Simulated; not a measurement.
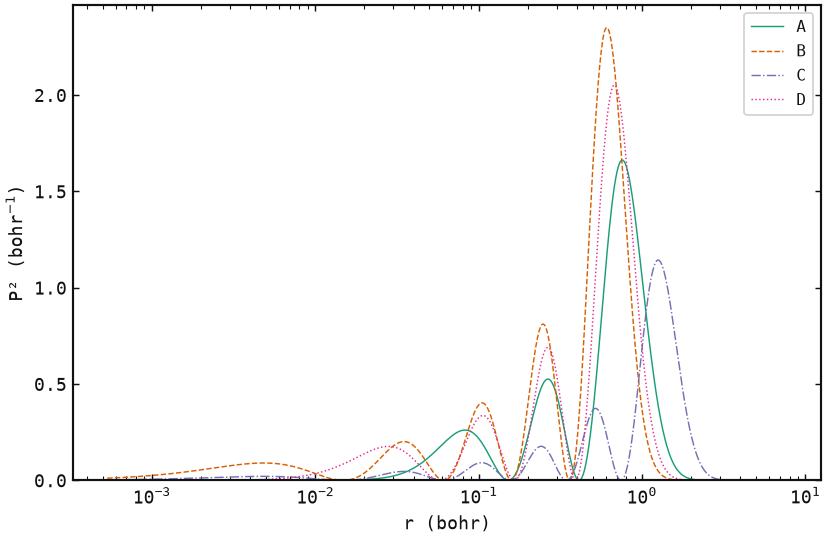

The Pu⁷⁺ ion; electrons: [Xe] 4f14 5d10 5f3 6s2 6p4. Level of theory: scalar-relativistic Kohn-Sham, SCAN, spin-unpolarised, spherical densities, finite nucleus. Computed with the in-house radial solver.

```
Z 94
configuration [Hg] 5f3 6p4 7s0 6d0
relativity scalar-relativistic
functional scan,scan
spin unpolarised
nucleus finite rms 5.8948 fm
c 137.035999084
```

The plot shows the radial probability densities P² of 5d, 6s, 5s and 5p.

> Which curve belongs to which orbital?

A is 5d; B is 5s; C is 6s; D is 5p. 5s: outer maximum at 0.608 bohr, ⟨r⟩ = 0.639 bohr, 4 nodes, eigenvalue −435.5 eV; 5p: outer maximum at 0.676 bohr, ⟨r⟩ = 0.717 bohr, 3 nodes, eigenvalue −320.4 eV; 5d: outer maximum at 0.757 bohr, ⟨r⟩ = 0.831 bohr, 2 nodes, eigenvalue −200.1 eV; 6s: outer maximum at 1.25 bohr, ⟨r⟩ = 1.33 bohr, 5 nodes, eigenvalue −134.0 eV.

Run time: the run behind this took 0.15 s (wall time) on one thread (processor not recorded).
